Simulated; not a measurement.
# PbI2/CaI2: a barrier between doped leads

Wanted: conductance against doping for PbI2/CaI2. The lead is PbI2 1T layers and the layer set into it CaI2 1T layers, on a common net of side 4.49 Å (-2.0 % and +0.0 % against typed lattice constants near PBE's). Layer spacings come from each crystal relaxed along the normal on that net, and the joins take the mean spacing. The first steps treat the bulk crystals alone.

Method: PBE+D3(BJ) DFT, plane waves, PAW files, in the first sound run; inputs show where later runs differ.

The structure was built from a prototype and need not be the compound's stable phase.

## Step 1: Starting point

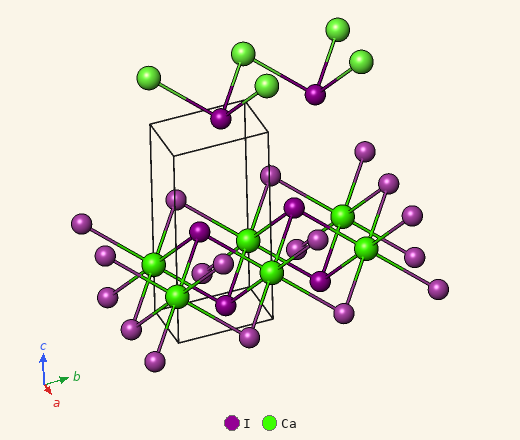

The starting structure, seen slightly off an axis (iodine purple, calcium green). 1×2×1 cells are drawn. Some periodic images of atoms are drawn too.

## Step 2: Relaxing along the normal, strain 0, crystal CaI2 1T layers

The crystal is held to the common net and relaxed along the normal.

File input.yaml:

```yaml
crystal:
  lattice:
    - [4.49, 0.0, 0.0]
    - [-2.245, 3.888454063, 0.0]
    - [0.0, 0.0, 6.96]
  atoms:
    - { symbol: I, position: [0.3333333333, 0.6666666667, 0.0] }
    - { symbol: Ca, position: [0.0, 0.0, 0.2471264368] }
    - { symbol: I, position: [0.6666666667, 0.3333333333, 0.4942528736] }
kpoints:
  mp_grid: { grid: [6, 6, 4] }
scf:
  occupations: { method: fixed }
  max_iter: 120
hamiltonian:
  xc: pbe
  dispersion: d3bj
output: {}
relax:
  f_tol: 0.01
  max_steps: 40
  cell: { fix: [a, b, angles] }
```

Launch:

```
dft run input.yaml --threads 8 --pin off --max-ram 16384MiB --backend cpu --events-out ev --progress --plain --runs-dir out
```

Numbers of over 12 decimals in the logs are rounded to 6 here.

Log:

```text
Engine: dft, aarch64-unknown-linux-gnu
Pseudopotentials: kind: paw
Pseudopotential: I, paw, valence charge 17, recommended cutoff 420 eV (normal), I.paw
Pseudopotential: Ca, paw, valence charge 10, recommended cutoff 420 eV (normal), Ca.paw
Functional definition: PBE
  parameter kappa = 0.804
  parameter beta = 0.066725
  exchange = pbe_x(kappa = kappa, mu = beta*pi^2/3)
  correlation = pbe_c(beta = beta)
Crystal: 3 atoms, lattice volume = 121.516 Å³
Basis set: ecut = 420 eV, 2381 PW (Γ), exchange–correlation on 64×64×96 points (8 copies of the dense FFT grid, shifted against one another)
Bands: 27, of which v1, the nominal top of the filled ones, is band 22 counted from 1 (21 counted from 0)
Symmetry: 12 space group operations
Space group: P-3m1 (ITA 164), of the structure as read, at distance tolerance 5.0e-5 Å
k-points: 24 of 144
Non-local potential: I, projectors of the file, l = 0: 2, l = 1: 2, l = 2: 2, l = 3: 2
Non-local potential: Ca, projectors of the file, l = 0: 3, l = 1: 2, l = 2: 2
PAW form: soft (Blöchl's): semilocal exchange-correlation on the pseudo side does not see the compensation charge
PAW one-centre angular grid: I, 590 points (default); XC on 64 Gauss nodes
PAW one-centre angular grid: Ca, 110 points (default); XC on 64 Gauss nodes
Initial density: superposition of atomic densities (neutral atoms: chi_scale 0, normalization atom), corrected by the library's trained network
Initial wavefunctions: pseudopotential atomic-orbital guess
Functional: x = pbe(κ = 0.804, μ = 0.219515), c = pbe(β = 0.066725)
SCF iter   1: F=—  HF=-16848.441221 eV  |F-HF|=—  |Δ(HF+E_count)|=         —  Δρ=4.46e-4  dr2=3.36e-4  ethr=1.77e-3  ⟨swp⟩=6.8  Hψ=2800  notcnv=0  defer=62
preconditioner: auto → Resta (q_TF=auto, 2.303 Å⁻¹)  ε∞=3.3  [insulator: Δε(μ)=3.517 eV  Ē_g=8.901 eV  n_scr=22 (ndim 8)  ℏωp=13.5 eV  f_vac=0.128  ε∞_Penn≈3.3]
SCF iter   2: F=—  HF=-16848.441358 eV  |F-HF|=—  |Δ(HF+E_count)|=   1.38e-4  Δρ=2.73e-4  dr2=1.10e-4  ethr=7.65e-7  ⟨swp⟩=4.3  Hψ=1738  notcnv=0  defer=72
SCF iter   3: F=—  HF=-16848.441436 eV  |F-HF|=—  |Δ(HF+E_count)|=   7.75e-5  Δρ=1.31e-4  dr2=2.29e-5  ethr=2.51e-7  ⟨swp⟩=2.0  Hψ=800  notcnv=0  defer=45
automatic band count: iteration 3 solves 26 bands in place of 27: the levels show a gap, and the empty bands left out lie too high to hold charge; the band table lists the bands solved (type scf.n_extra_bands for more)
SCF iter   4: F=—  HF=-16848.441457 eV  |F-HF|=—  |Δ(HF+E_count)|=   2.16e-5  Δρ=6.36e-5  dr2=5.50e-6  ethr=5.21e-8  ⟨swp⟩=2.1  Hψ=804  notcnv=0  defer=45
SCF iter   5: F=—  HF=-16848.441463 eV  |F-HF|=—  |Δ(HF+E_count)|=   5.89e-6  Δρ=1.87e-5  dr2=9.49e-7  ethr=1.25e-8  ⟨swp⟩=3.0  Hψ=1148  notcnv=0  defer=46
SCF iter   6: F=—  HF=-16848.441464 eV  |F-HF|=—  |Δ(HF+E_count)|=   3.07e-7  Δρ=6.03e-6  dr2=1.22e-7  ethr=2.16e-9  ⟨swp⟩=2.0  Hψ=773  notcnv=0  defer=46
SCF iter   7: F=-16848.441464 eV  HF=-16848.441464 eV  |F-HF|=2.34e-9  |Δ(HF+E_count)|=   9.57e-9  Δρ=1.31e-6  dr2=4.96e-9  ethr=2.27e-10  ⟨swp⟩=5.0  Hψ=2151  notcnv=0
SCF 1 converged in 7 iterations: F = -16848.441464 eV  dr2 = 4.96e-9
  greatest PAW one-centre occupation: 0.999 electrons in one spin orbital (limit 2), on the I atom at site 2 (counted from 0), in its partial waves of l = 2
relax step   1: F+E_penalty+E_count = -16848.44146351 eV  Δ(F+E_penalty+E_count) = +0.000e0 eV  max|allowed force component| = 1.750e-1 eV/Å  Δτ_max = 0.0000 Å  P = +0.075 GPa  Ω = 121.516 Å³  fix = [a, b, alpha, beta, gamma]  reactions: a -0.068, b -0.068 GPa  (7 SCF iters, dr2 threshold 1.00e-7 eV, accepted)
Crystal: 3 atoms, lattice volume = 120.033 Å³
Basis set: ecut = 420 eV, 2369 PW (Γ), exchange–correlation on 64×64×96 points (8 copies of the dense FFT grid, shifted against one another)
Initial density: handed on by an earlier stage of this run
Initial wavefunctions: those handed on with the density
iter 1 solved again at ethr=3.89e-5 eV; its pass at ethr=3.10e-3 eV (dr2=1.71e-2 eV) is discarded
SCF iter   1: F=—  HF=-16848.452171 eV  |F-HF|=—  |Δ(HF+E_count)|=         —  Δρ=3.28e-3  dr2=1.76e-2  ethr=3.89e-5  ⟨swp⟩=2.7  Hψ=3251  notcnv=0  defer=42
automatic band count: iteration 1 solves 26 bands in place of 27: the levels show a gap, and the empty bands left out lie too high to hold charge; the band table lists the bands solved (type scf.n_extra_bands for more)
preconditioner: auto → Resta (q_TF=auto, 2.308 Å⁻¹)  ε∞=3.5  [insulator: Δε(μ)=3.365 eV  Ē_g=8.570 eV  n_scr=22 (ndim 8)  ℏωp=13.6 eV  f_vac=0.096  ε∞_Penn≈3.5]
SCF iter   2: F=—  HF=-16848.448170 eV  |F-HF|=—  |Δ(HF+E_count)|=   4.00e-3  Δρ=1.65e-3  dr2=2.04e-3  ethr=3.89e-5  ⟨swp⟩=2.1  Hψ=819  notcnv=0  defer=44
SCF iter   3: F=—  HF=-16848.447851 eV  |F-HF|=—  |Δ(HF+E_count)|=   3.20e-4  Δρ=4.70e-4  dr2=1.79e-4  ethr=4.64e-6  ⟨swp⟩=2.4  Hψ=875  notcnv=0  defer=44
SCF iter   4: F=—  HF=-16848.447868 eV  |F-HF|=—  |Δ(HF+E_count)|=   1.68e-5  Δρ=7.08e-5  dr2=1.16e-5  ethr=4.08e-7  ⟨swp⟩=2.5  Hψ=888  notcnv=0  defer=40
SCF iter   5: F=—  HF=-16848.447875 eV  |F-HF|=—  |Δ(HF+E_count)|=   7.80e-6  Δρ=2.16e-5  dr2=6.56e-7  ethr=2.63e-8  ⟨swp⟩=2.0  Hψ=830  notcnv=0  defer=42
SCF iter   6: F=-16848.447876 eV  HF=-16848.447876 eV  |F-HF|=4.26e-8  |Δ(HF+E_count)|=   8.18e-7  Δρ=6.76e-6  dr2=4.98e-8  ethr=6.82e-10  ⟨swp⟩=5.0  Hψ=2225  notcnv=0
SCF 2 converged in 6 iterations: F = -16848.447876 eV  dr2 = 4.98e-8
relax step   2: F+E_penalty+E_count = -16848.44787625 eV  Δ(F+E_penalty+E_count) = -6.413e-3 eV  max|allowed force component| = 1.022e-1 eV/Å  Δτ_max = 0.0824 Å  P = -0.569 GPa  Ω = 120.033 Å³  energy of the carried Pulay correction = +1.123e-4 eV  fix = [a, b, alpha, beta, gamma]  reactions: a -0.661, b -0.661 GPa  (6 SCF iters, dr2 threshold 3.00e-7 eV, accepted)
Crystal: 3 atoms, lattice volume = 120.217 Å³
iter 1 solved again at ethr=2.26e-6 eV; its pass at ethr=3.10e-3 eV (dr2=9.96e-4 eV) is discarded
SCF iter   1: F=—  HF=-16848.450567 eV  |F-HF|=—  |Δ(HF+E_count)|=         —  Δρ=9.84e-4  dr2=1.18e-3  ethr=2.26e-6  ⟨swp⟩=3.1  Hψ=2786  notcnv=0  defer=43
automatic band count: iteration 1 solves 26 bands in place of 27: the levels show a gap, and the empty bands left out lie too high to hold charge; the band table lists the bands solved (type scf.n_extra_bands for more)
preconditioner: auto → Resta (q_TF=auto, 2.307 Å⁻¹)  ε∞=3.5  [insulator: Δε(μ)=3.425 eV  Ē_g=8.608 eV  n_scr=22 (ndim 8)  ℏωp=13.5 eV  f_vac=0.106  ε∞_Penn≈3.5]
SCF iter   2: F=—  HF=-16848.450298 eV  |F-HF|=—  |Δ(HF+E_count)|=   2.69e-4  Δρ=5.18e-4  dr2=2.00e-4  ethr=2.26e-6  ⟨swp⟩=2.1  Hψ=844  notcnv=0  defer=43
SCF iter   3: F=—  HF=-16848.450257 eV  |F-HF|=—  |Δ(HF+E_count)|=   4.12e-5  Δρ=9.98e-5  dr2=1.16e-5  ethr=4.54e-7  ⟨swp⟩=2.1  Hψ=853  notcnv=0  defer=40
SCF iter   4: F=—  HF=-16848.450258 eV  |F-HF|=—  |Δ(HF+E_count)|=   1.88e-6  Δρ=2.12e-5  dr2=9.89e-7  ethr=2.65e-8  ⟨swp⟩=2.7  Hψ=992  notcnv=0  defer=40
SCF iter   5: F=-16848.450259 eV  HF=-16848.450259 eV  |F-HF|=3.60e-8  |Δ(HF+E_count)|=   5.94e-7  Δρ=5.42e-6  dr2=5.45e-8  ethr=6.82e-10  ⟨swp⟩=5.0  Hψ=2216  notcnv=0
SCF 3 converged in 5 iterations: F = -16848.450259 eV  dr2 = 5.45e-8
relax step   3: F+E_penalty+E_count = -16848.45025908 eV  Δ(F+E_penalty+E_count) = -2.383e-3 eV  max|allowed force component| = 4.743e-3 eV/Å  Δτ_max = 0.0253 Å  P = -0.333 GPa  Ω = 120.217 Å³  energy of the carried Pulay correction = +9.827e-5 eV  fix = [a, b, alpha, beta, gamma]  reactions: a -0.453, b -0.453 GPa  (5 SCF iters, dr2 threshold 3.00e-7 eV, accepted)
[...]
relax step   4: F+E_penalty+E_count = -16848.45037293 eV  Δ(F+E_penalty+E_count) = -1.139e-4 eV  max|allowed force component| = 1.027e-3 eV/Å  Δτ_max = 0.0016 Å  P = -0.303 GPa  Ω = 119.979 Å³  energy of the carried Pulay correction = +1.164e-4 eV  fix = [a, b, alpha, beta, gamma]  reactions: a -0.431, b -0.431 GPa  (5 SCF iters, dr2 threshold 2.17e-8 eV, accepted)
[...]
relax step   5: F+E_penalty+E_count = -16848.45043777 eV  Δ(F+E_penalty+E_count) = -6.484e-5 eV  max|allowed force component| = 4.225e-5 eV/Å  Δτ_max = 0.0029 Å  P = -0.274 GPa  Ω = 119.672 Å³  energy of the carried Pulay correction = +1.399e-4 eV  fix = [a, b, alpha, beta, gamma]  reactions: a -0.412, b -0.412 GPa  (8 SCF iters, accepted)
Initial wavefunctions: pseudopotential atomic-orbital guess (no wavefunctions were taken with the density)
iter 1 solved again at ethr=1.77e-7 eV; its pass at ethr=3.10e-3 eV (dr2=7.78e-5 eV) is discarded
SCF iter   1: F=—  HF=-16848.450305 eV  |F-HF|=—  |Δ(HF+E_count)|=         —  Δρ=1.23e-5  dr2=2.86e-8  ethr=1.77e-7  ⟨swp⟩=4.2  Hψ=4566  notcnv=0  defer=71
eigensolver tolerance schedule: the retry pair's looser diagonalisation over-reported the residual by 2721.47 of it (diagonalisation noise at 0.18 of the residual, at the tolerance the schedule requests for it); recorded, not acted on — ethr = c·dr2/N_el stays at c = 1.0e-1
preconditioner: auto → Resta (q_TF=auto, 2.309 Å⁻¹)  ε∞=3.3  [insulator: Δε(μ)=3.403 eV  Ē_g=8.863 eV  n_scr=22 (ndim 8)  ℏωp=13.6 eV  f_vac=0.102  ε∞_Penn≈3.3]
SCF iter   2: F=—  HF=-16848.450300 eV  |F-HF|=—  |Δ(HF+E_count)|=   4.89e-6  Δρ=6.26e-6  dr2=6.91e-9  ethr=6.49e-11  ⟨swp⟩=3.0  Hψ=1361  notcnv=0  defer=68
SCF iter   3: F=—  HF=-16848.450300 eV  |F-HF|=—  |Δ(HF+E_count)|=   8.46e-9  Δρ=7.97e-7  dr2=5.20e-10  ethr=1.57e-11  ⟨swp⟩=2.0  Hψ=1152  notcnv=0  defer=68
SCF iter   4: F=-16848.450300 eV  HF=-16848.450300 eV  |F-HF|=1.82e-11  |Δ(HF+E_count)|=  3.64e-12  Δρ=2.14e-7  dr2=1.54e-11  ethr=1.00e-12  ⟨swp⟩=5.5  Hψ=3289  notcnv=0
SCF 6 converged in 4 iterations: F = -16848.450300 eV  dr2 = 1.54e-11
relax step   6: F+E_penalty+E_count = -16848.45029988 eV  Δ(F+E_penalty+E_count) = +1.379e-4 eV  max|allowed force component| = 4.411e-5 eV/Å  Δτ_max = 0.0000 Å  P = -0.274 GPa  Ω = 119.672 Å³  fix = [a, b, alpha, beta, gamma]  reactions: a -0.411, b -0.411 GPa  stress off target by 1.76e-3 GPa on what of the cell is left free  SCF on the basis re-selected at this cell (its energy is not comparable with the rows above)  (4 SCF iters)
basis re-selected at this cell: Δ(F+E_penalty+E_count) = +1.379e-4 eV, ΔP = +0.000 GPa vs the last step (what re-selecting the basis moved, of the pressure what is left beyond the Pulay correction that the steps carried, after the strain that the cell walked since its last selection, with what the two solves' SCF thresholds leave and, on support functions, any second-order correction that the steps lacked; it is no m [...]
SCF converged after 4 iterations
Free energy (F): -16848.450300 eV
Harris-Foulkes:  -16848.450300 eV  (|F-HF|=1.82e-11)
Internal energy: -16848.450300 eV  (E = F + TS)
E sigma→0 (E₀):  -16848.450300 eV
Fermi energy:    4.415193 eV
--- Per-component energies (eV) ---
  E_band       = -943.997649
  E_kinetic    = 655.540462
  E_local      = -5030.087227  (includes V_loc(G=0)·N_el)
  E_nonlocal   = -117.152605
  E_hartree    = 2438.134484
  E_xc         = -393.760609
  E_vxc        = -428.882226  (∫ρ·V_xc dr)
  E_paw        = -10492.003692  (= ΣΔE_a)
  E_vpaw       = -899.685160  (= ΣTr[D̂ρ^β])
  E_aug_tail   = -0.000025  (compensation charges beyond the density's cutoff)
  E_ewald      = -3908.246497
  E_disp       = -0.874590  (pairwise vdW)
  E_smearing   = -0.000000  (= −TS)
  E_closure    = -0.000000  (closes the sum)
  Σ components = -16848.450300   (vs F -16848.450300, Δ=0.00e0)
--- Forces (eV/Å), atoms counted from 1 ---
  atom   1  I     -0.00000000     0.00000000    -0.00004411
  atom   2  Ca     0.00000000     0.00000000     0.00000000
  atom   3  I      0.00000000    -0.00000000     0.00004411
  max |Σ_I F_I| component: 4.34e-19 eV/Å
--- Stress (GPa, compression-positive) ---
       -0.411419       0.000000       0.000000
        0.000000      -0.411419       0.000000
        0.000000       0.000000       0.001755
  P = ⅓ Tr σ = -0.2737 GPa (-2.737 kbar)
--- Relaxed structure (5 steps of the walk, 5 accepted, 1 SCFs on fresh bases) ---
  F+E_penalty+E_count = -16848.45029988 eV   max|allowed force component| = 4.411e-5 eV/Å   (the final SCF, on the basis selected at the relaxed cell)
  cell:  # Å, volume = 119.6717 Å³
    - [4.490000, 0, 0]
    - [-2.245000, 3.888454, 0]
    - [0, 0, 6.854381]
  atoms:
    - { symbol: I, position: [0.333333, 0.666667, -0.00885587] }
    - { symbol: Ca, position: [0, 0, 0.247126] }
    - { symbol: I, position: [0.666667, 0.333333, 0.503109] }
```

It took 4.1 s on 8 threads of Arm Neoverse V1, shared host; peak memory 0.52 GiB; 24 s of CPU time.

Relaxation path:

```csv
step,energy less that of the first step (eV),largest force component (eV/Å),pressure (GPa),volume (Å³)
1,0.0000,0.1750,0.08,121.52
2,-0.0064,0.1022,-0.57,120.03
3,-0.0088,0.0047,-0.33,120.22
4,-0.0089,0.0010,-0.30,119.98
5,-0.0090,0.0000,-0.27,119.67
6*,-0.0088,0.0000,-0.27,119.67
```

Relaxation steps marked * repeat the geometry before them on a plane-wave basis chosen anew for their cell, so energy and pressure can jump there.

Forces are held to the 12 operations that the run works with; a distortion that breaks them can't arise in this run.

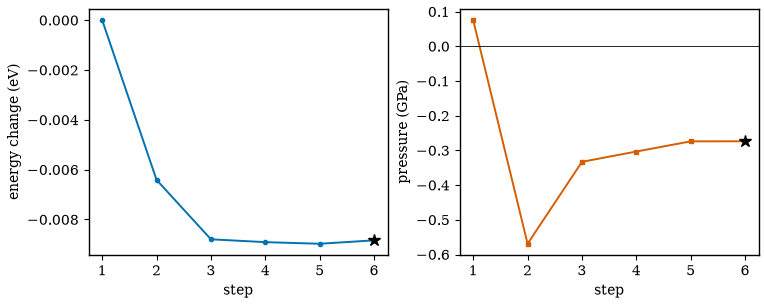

Energy and pressure along the relaxation. Stars mark steps on a basis chosen anew.

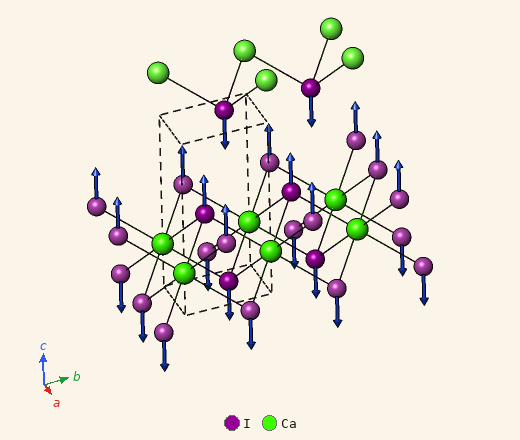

Displacements in the relaxation, exaggerated, measured against the changing cell; the longest in the cell stands for 0.06 Å. 1×2×1 cells are drawn. Some periodic images of atoms are drawn too.

```csv
"conventional cell, symmetrised",before,after,change
a (Å),4.490,4.490,+0.0 %
b (Å),4.490,4.490,+0.0 %
c (Å),6.960,6.854,-1.5 %
volume (Å³/atom),40.51,39.89,-1.5 %
```

The atoms that moved most (Å, as changes of fractional coordinates times the final cell):

```csv
atom,dx,dy,dz,length
I3,0.000,0.000,0.061,0.061
I1,0.000,0.000,-0.061,0.061
```

The relaxed structure:

```xyz
3
Lattice="4.4900 0.0000 0.0000 -2.2450 3.8885 0.0000 0.0000 0.0000 6.8544" Properties=species:S:1:pos:R:3 pbc="T T T"
I     0.0000    2.5923   -0.0607
Ca    0.0000    0.0000    1.6939
I     2.2450    1.2962    3.4485
```

Numbers from this step:

- free energy: -16848.4503 eV
- Fermi energy: 4.415 eV
- pressure: -0.2737 GPa

The relaxation ends with a largest force component of 4.4e-5 eV/Å.

## Step 3: The bulk crystal and its band edges, strain 0, crystal CaI2 1T layers

This step: PBE DFT, plane waves, PAW files.

The band edges of this cell are searched, off the mesh as well.

File input.yaml:

```yaml
crystal:
  lattice:
    - [4.49, 0.0, 0.0]
    - [-2.245, 3.888454063, 0.0]
    - [0.0, 0.0, 6.8543808529]
  atoms:
    - { symbol: I, position: [0.3333333333, 0.6666666667, -0.0088558723] }
    - { symbol: Ca, position: [0.0, 0.0, 0.2471264368] }
    - { symbol: I, position: [0.6666666667, 0.3333333333, 0.5031087459] }
kpoints:
  mp_grid: { grid: [6, 6, 4] }
  band_path: { path: [VBM, CBM], npoints: 24 }
scf:
  occupations: { method: fixed }
  max_iter: 120
hamiltonian:
  xc: pbe
output:
  eigenvalues: true
checkpoint:
  write: CaI2.run
  compress: false
  write_wavefunctions: false
```

Log:

```text
[...]
Crystal: 3 atoms, lattice volume = 119.672 Å³
Basis set: ecut = 420 eV, 2369 PW (Γ)
Bands: 27, of which v1, the nominal top of the filled ones, is band 22 counted from 1 (21 counted from 0)
Symmetry: 12 space group operations
[...]
k-points: 24 of 144
[...]
SCF iter   1: F=—  HF=-16847.575448 eV  |F-HF|=—  |Δ(HF+E_count)|=         —  Δρ=4.43e-4  dr2=3.19e-4  ethr=1.77e-3  ⟨swp⟩=6.8  Hψ=2873  notcnv=0  defer=60
[...]
SCF iter   6: F=-16847.575710 eV  HF=-16847.575710 eV  |F-HF|=4.33e-8  |Δ(HF+E_count)|=   3.88e-7  Δρ=5.15e-6  dr2=8.02e-8  ethr=2.27e-10  ⟨swp⟩=12.1  Hψ=3755  notcnv=0
SCF 1 converged in 6 iterations: F = -16847.575710 eV  dr2 = 8.02e-8
[...]
NSCF: frozen V_eff on 34 k-points
[...]
SCF converged after 6 iterations
Free energy (F): -16847.575710 eV
[...]
Internal energy: -16847.575710 eV  (E = F + TS)
E sigma→0 (E₀):  -16847.575710 eV
Fermi energy:    4.415180 eV
[...]
--- Band table (eV; the first three rows and the last of 24) ---
  k-point 0: bands = [... 18 lower, 3.3084, 4.1050, 4.1050, 4.4152, 8.5131, 8.7322, 8.7322, 8.9964, ... 1 higher]
  k-point 1: bands = [... 18 lower, 3.3609, 3.8566, 4.0295, 4.0295, 8.6258, 8.7028, 8.7028, 9.3579, ... 1 higher]
  k-point 2: bands = [... 18 lower, 3.4273, 3.4273, 3.9405, 3.9405, 8.6148, 8.6737, 8.6737, 9.7237, ... 1 higher]
  k-point 23: bands = [... 18 lower, 2.3992, 2.7408, 3.6446, 3.6446, 9.1141, 9.1141, 9.1181, 10.3036, ... 1 higher]
```

Wall time 3.6 s (8 threads); peak memory 0.47 GiB.

This step gave:

| Property | Result |
| --- | --- |
| free energy | -16847.5757 eV |
| gap on the k-mesh | 3.403 eV |
| gap on path | 3.403 eV, by band count; negative where bands overlap |
| edge places on path | 0, 0.8079 1/A along the path |

The electronic bands at the labelled points (eV, zero at the Fermi level (highest filled level under fixed occupations); v1 is the highest filled band, c1 the lowest empty one):

```csv
point,v4,v3,v2,v1,c1,c2,c3,c4
VBM,-1.11,-0.31,-0.31,0.00,4.10,4.32,4.32,4.58
CBM,-1.55,-1.20,-1.12,-0.92,3.40,5.11,5.28,5.80
```

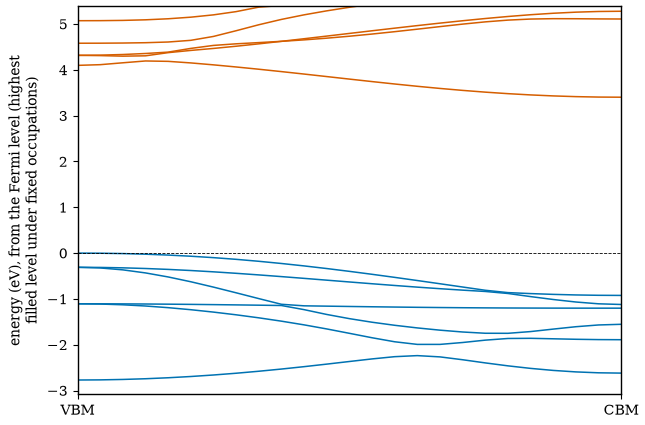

Electronic bands along the path; lines of filled and empty bands in two colours.

The searched edges give 3.40 eV, as on the mesh.

(Continued in part 2 of 3.)

[Logs are printed without paths, hosts, clocks, repeated set-up lines and the standing remarks that a program may print on its own settings, such as how far it seeks lower states.]

[Hosts, paths, dates, database ids (printed as entryN), source tags and the programs' standing remarks are cut or masked in the printed files.]
